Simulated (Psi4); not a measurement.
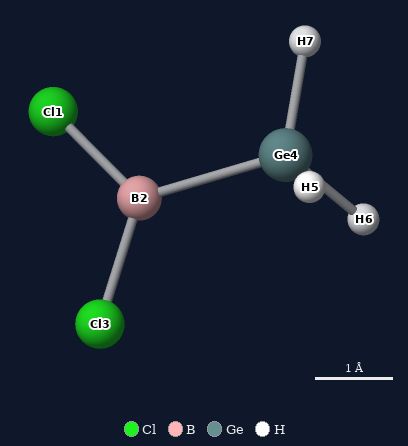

**Figure 1.** The input geometry (ball-and-stick view, seen at a tilt; atoms are numbered from 1 in the order of the input). Sticks mark near contacts. Bond lengths as drawn: B–Cl 1.74 Å, B–Ge 2.07 Å and Ge–H 1.54 Å.

Run report: GeBH3Cl2, single-point calculation (part 1 of 2)

GeBH3Cl2, computed with B3LYP/def2-SVP, UKS, dispersion D3(BJ) (Psi4 1.11).

Input (calc.dat)
```
memory 1600 MB

molecule {
  Cl     1.966053    -1.309249     1.936759
  B      0.422953    -0.902949     1.239559
  Cl    -0.865847    -2.072849     1.332759
  Ge     0.093453     0.917451     0.315859
  H     -0.556200     0.560600    -1.868300
  H     -1.049547     1.653251     1.034759
  H      1.349853     1.799451     0.331359
  symmetry c1
}

set basis def2-SVP
set reference uks
set guess_mix true

set reference uhf
set stability_analysis follow
set max_attempts 5
energy('scf')
set reference uks
set stability_analysis none
set guess read
set guess_mix false

e_tot, wfn = energy('b3lyp-d3bj', return_wfn=True)
print_variables()
```

Launched with:
```bash
psi4 -n 1 calc.dat calc.out
```

Log
```
Psi4 1.11 release

   => Loading Basis Set <=

    Name: DEF2-SVP
    Role: ORBITAL
    Keyword: BASIS

         ---------------------------------------------------------
                                   SCF
                              UHF Reference
                        1 Threads,   1525 MiB Core
         ---------------------------------------------------------

  ==> Geometry <==

    Molecular point group: c1
    Full point group: C1

    Geometry (in Angstrom), charge = 0, multiplicity = 1:

       Center              X                  Y                   Z               Mass
    ------------   -----------------  -----------------  -----------------  -----------------
         CL           1.650775938621    -0.952389353139     0.981543689067    34.968852682000
         B            0.107675938621    -0.546089353139     0.284343689067    11.009305360000
         CL          -1.181124061379    -1.715989353139     0.377543689067    34.968852682000
         GE          -0.221824061379     1.274310646861    -0.639356310933    73.921177761000
         H           -0.871477061379     0.917459646861    -2.823515310933     1.007825032230
         H           -1.364824061379     2.010110646861     0.079543689067     1.007825032230
         H            1.034575938621     2.156310646861    -0.623856310933     1.007825032230

  Running in c1 symmetry.

  Rotational constants: A =      0.10176  B =      0.05006  C =      0.03424 [cm^-1]
  Rotational constants: A =   3050.69449  B =   1500.71023  C =   1026.42853 [MHz]
  Nuclear repulsion =  362.718127738333976

  Charge       = 0
  Multiplicity = 1
  Electrons    = 74
  Nalpha       = 37
  Nbeta        = 37

  ==> Algorithm <==

  SCF Algorithm Type is DF.
  DIIS enabled.
  MOM disabled.
  Fractional occupation disabled.
  Guess Type is SAD.
  Energy threshold   = 1.00e-06
  Density threshold  = 1.00e-06
  Integral threshold = 1.00e-12

  ==> Primary Basis <==

  Basis Set: DEF2-SVP
    Blend: DEF2-SVP
    Number of shells: 43
    Number of basis functions: 97
    Number of Cartesian functions: 103
    Spherical Harmonics?: true
    Max angular momentum: 2

   => Loading Basis Set <=

    Name: (DEF2-SVP AUX)
    Role: JKFIT
    Keyword: DF_BASIS_SCF

  ==> Integral Setup <==

  DFHelper Memory: AOs need 0.048 GiB; user supplied 1.118 GiB.
  SCF_SUBTYPE=INCORE selected. In-core MEM_DF algorithm will be used.
  Using in-core AOs.

  ==> MemDFJK: Density-Fitted J/K Matrices <==

    J tasked:                   Yes
    K tasked:                   Yes
    wK tasked:                   No
    Memory [MiB]:              1144
    Algorithm:                 Core
    Schwarz Cutoff:           1E-12
    Mask sparsity (%):       5.9092
    Fitting Condition:        1E-10

   => Auxiliary Basis Set <=

  Basis Set: (DEF2-SVP AUX)
    Blend: DEF2-UNIVERSAL-JKFIT
    Number of shells: 179
    Number of basis functions: 651
    Number of Cartesian functions: 830
    Spherical Harmonics?: true
    Max angular momentum: 5

  Minimum eigenvalue in the overlap matrix is 4.4654117953E-03.
  Reciprocal condition number of the overlap matrix is 1.0658310760E-03.
    Using symmetric orthogonalization.

  ==> Pre-Iterations <==

  SCF Guess: Superposition of Atomic Densities via on-the-fly atomic UHF (no occupation information).

   -------------------------
    Irrep   Nso     Nmo
   -------------------------
     A         97      97
   -------------------------
    Total      97      97
   -------------------------

  ==> Iterations <==

                           Total Energy        Delta E     RMS |[F,P]|

   @DF-UHF iter SAD: -3015.88981350079121   -3.01589e+03   0.00000e+00
  Mixing beta HOMO/LUMO orbitals (37,38)
   @DF-UHF iter   1: -3018.83923335610098   -2.94942e+00   2.22611e-02 DIIS/ADIIS
   @DF-UHF iter   2: -3019.21575922838156   -3.76526e-01   2.09963e-02 DIIS/ADIIS
   @DF-UHF iter   3: -3019.85294224889913   -6.37183e-01   1.22529e-02 DIIS/ADIIS
   @DF-UHF iter   4: -3020.18764418381261   -3.34702e-01   1.06560e-03 DIIS/ADIIS
   @DF-UHF iter   5: -3020.20438493758684   -1.67408e-02   4.41347e-04 DIIS/ADIIS
   @DF-UHF iter   6: -3020.20979858048076   -5.41364e-03   3.00603e-04 DIIS/ADIIS
   @DF-UHF iter   7: -3020.21327148119508   -3.47290e-03   1.82316e-04 DIIS/ADIIS
   @DF-UHF iter   8: -3020.21488140580186   -1.60992e-03   8.97283e-05 DIIS
   @DF-UHF iter   9: -3020.21530100148993   -4.19596e-04   7.01912e-05 DIIS
   @DF-UHF iter  10: -3020.21556102172917   -2.60020e-04   6.85002e-05 DIIS
   @DF-UHF iter  11: -3020.21578271733324   -2.21696e-04   6.77357e-05 DIIS
   @DF-UHF iter  12: -3020.21652054312835   -7.37826e-04   5.77233e-05 DIIS
   @DF-UHF iter  13: -3020.21663782521227   -1.17282e-04   8.51539e-05 DIIS
   @DF-UHF iter  14: -3020.21686559365708   -2.27768e-04   4.46656e-05 DIIS
   @DF-UHF iter  15: -3020.21718575022214   -3.20157e-04   8.02965e-06 DIIS
   @DF-UHF iter  16: -3020.21719301052281   -7.26030e-06   2.75044e-06 DIIS
   @DF-UHF iter  17: -3020.21719354610423   -5.35581e-07   1.55431e-06 DIIS
   @DF-UHF iter  18: -3020.21719376219426   -2.16090e-07   5.76823e-07 DIIS
  Energy and wave function converged.

    Wavefunction stable under totally symmetric rotations.
    Lowest totally symmetric eigenvalue: 0.067832
    Lowest UHF->UHF stability eigenvalues:
       A 0.067832

    Stability analysis over.

  ==> Post-Iterations <==

   @Spin Contamination Metric:   3.324258511E-01
   @S^2 Expected:                0.000000000E+00
   @S^2 Observed:                3.324258511E-01
   @S   Expected:                0.000000000E+00
   @S   Observed:                0.000000000E+00

    Orbital Energies [Eh]
    ---------------------

    Alpha Occupied:

       1A   -405.220511     2A   -104.815683     3A   -104.813277
       4A    -52.148405     5A    -46.249369     6A    -46.249186
       7A    -46.249105     8A    -10.580079     9A    -10.577708
      10A     -8.054552    11A     -8.052346    12A     -8.052245
      13A     -8.051701    14A     -8.049888    15A     -8.049442
      16A     -7.731391    17A     -7.202728    18A     -5.180834
      19A     -5.180554    20A     -5.179346    21A     -1.654780
      22A     -1.654324    23A     -1.653686    24A     -1.651007
      25A     -1.650633    26A     -1.153725    27A     -1.109569
      28A     -0.738088    29A     -0.660986    30A     -0.586743
      31A     -0.547706    32A     -0.528490    33A     -0.486135
      34A     -0.474675    35A     -0.461748    36A     -0.446572
      37A     -0.415693

    Alpha Virtual:

      38A      0.027822    39A      0.103918    40A      0.175126
      41A      0.187312    42A      0.209166    43A      0.244466
      44A      0.296036    45A      0.322075    46A      0.371303
      47A      0.413333    48A      0.437599    49A      0.467564
      50A      0.481068    51A      0.536775    52A      0.562510
      53A      0.582007    54A      0.613728    55A      0.643336
      56A      0.674907    57A      0.705411    58A      0.771121
      59A      0.819914    60A      0.833710    61A      0.865784
      62A      0.901504    63A      0.960275    64A      0.977378
      65A      1.005261    66A      1.011653    67A      1.020266
      68A      1.022947    69A      1.057879    70A      1.085508
      71A      1.116922    72A      1.137657    73A      1.148178
      74A      1.254097    75A      1.300539    76A      1.358260
      77A      1.473559    78A      1.493376    79A      1.581140
      80A      1.639580    81A      1.665130    82A      1.677458
      83A      1.695565    84A      1.736043    85A      1.796044
      86A      1.825090    87A      1.853903    88A      1.865856
      89A      1.976476    90A      2.005477    91A      2.178019
      92A      2.189860    93A      2.810904    94A      2.871420
      95A      2.961638    96A      3.009532    97A      3.074718

    Beta Occupied:

       1A   -405.221942     2A   -104.815831     3A   -104.813295
       4A    -52.148950     5A    -46.251547     6A    -46.249286
       7A    -46.249202     8A    -10.580243     9A    -10.577722
      10A     -8.054794    11A     -8.052581    12A     -8.052189
      13A     -8.051944    14A     -8.050080    15A     -8.049407
      16A     -7.731884    17A     -7.205621    18A     -5.186566
      19A     -5.181273    20A     -5.180869    21A     -1.656312
      22A     -1.655908    23A     -1.655326    24A     -1.651657
      25A     -1.651077    26A     -1.154437    27A     -1.110178
      28A     -0.760264    29A     -0.666628    30A     -0.587688
      31A     -0.550071    32A     -0.530706    33A     -0.490184
      34A     -0.475721    35A     -0.462200    36A     -0.425450
      37A     -0.353920

    Beta Virtual:

      38A      0.044597    39A      0.105942    40A      0.161584
      41A      0.178328    42A      0.200752    43A      0.243073
      44A      0.286614    45A      0.321500    46A      0.367768
      47A      0.412100    48A      0.436075    49A      0.464869
      50A      0.478073    51A      0.506964    52A      0.557970
      53A      0.563039    54A      0.629783    55A      0.634836
      56A      0.655532    57A      0.732129    58A      0.796995
      59A      0.821110    60A      0.838511    61A      0.864501
      62A      0.901522    63A      0.960272    64A      0.976173
      65A      1.003337    66A      1.011034    67A      1.019772
      68A      1.021879    69A      1.055777    70A      1.083305
      71A      1.113953    72A      1.134800    73A      1.146767
      74A      1.252682    75A      1.300397    76A      1.357336
      77A      1.472897    78A      1.492347    79A      1.580325
      80A      1.662727    81A      1.670211    82A      1.693666
      83A      1.741324    84A      1.771856    85A      1.805488
      86A      1.831791    87A      1.854068    88A      1.907744
      89A      1.975782    90A      2.003543    91A      2.180280
      92A      2.186120    93A      2.804009    94A      2.864255
      95A      2.954146    96A      3.005117    97A      3.071552

    Final Occupation by Irrep:
              A
    DOCC [    37 ]
    SOCC [     0 ]
    NA   [    37 ]
    NB   [    37 ]

  @DF-UHF Final Energy: -3020.21719376219426

   => Energetics <=

    Nuclear Repulsion Energy =            362.7181277383339761
    One-Electron Energy =               -4922.7635034876111604
    Two-Electron Energy =                1539.8281819870826439
    Total Energy =                      -3020.2171937621942561

  UHF NO Occupations:
  HONO-2 :   35  A 1.9997775
  HONO-1 :   36  A 1.9985875
  HONO-0 :   37  A 1.8192187
  LUNO+0 :   38  A 0.1807813
  LUNO+1 :   39  A 0.0014125
  LUNO+2 :   40  A 0.0002225
  LUNO+3 :   41  A 0.0000914

Computation Completed

Properties will be evaluated at   0.000000,   0.000000,   0.000000 [a0]

Properties computed using the SCF density matrix

 Multipole Moments:

 ------------------------------------------------------------------------------------
     Multipole            Electronic (a.u.)      Nuclear  (a.u.)        Total (a.u.)
 ------------------------------------------------------------------------------------

 L = 1.  Multiply by 2.5417464519 to convert [e a0] to [Debye]
 Dipole X            :         -0.3305398            0.4202117            0.0896719
 Dipole Y            :          4.4101419           -4.2160983            0.1940437
 Dipole Z            :         -1.0580977            1.3208694            0.2627717
 Magnitude           :                                                    0.3387373

 ------------------------------------------------------------------------------------

	total time  =          9 seconds =       0.15 minutes

   => Loading Basis Set <=

    Name: DEF2-SVP
    Role: ORBITAL
    Keyword: BASIS

   => B3LYP-D3(BJ): Empirical Dispersion <=

        s6 =       1.000000
        s8 =       1.988900
        a1 =       0.398100
        a2 =       4.421100

         ---------------------------------------------------------
                                   SCF
                              UKS Reference
                        1 Threads,   1525 MiB Core
         ---------------------------------------------------------

  ==> Geometry <==

    Molecular point group: c1
    Full point group: C1

    Geometry (in Angstrom), charge = 0, multiplicity = 1:

       Center              X                  Y                   Z               Mass
    ------------   -----------------  -----------------  -----------------  -----------------
         CL           1.650775938621    -0.952389353139     0.981543689067    34.968852682000
         B            0.107675938621    -0.546089353139     0.284343689067    11.009305360000
         CL          -1.181124061379    -1.715989353139     0.377543689067    34.968852682000
         GE          -0.221824061379     1.274310646861    -0.639356310933    73.921177761000
         H           -0.871477061379     0.917459646861    -2.823515310933     1.007825032230
         H           -1.364824061379     2.010110646861     0.079543689067     1.007825032230
         H            1.034575938621     2.156310646861    -0.623856310933     1.007825032230
```

Cost: the Psi4 run behind this (7 atoms in its input) took 25 s of wall time on one thread of AMD EPYC 7R43 (Zen 3). The host was shared, so the time is rough.
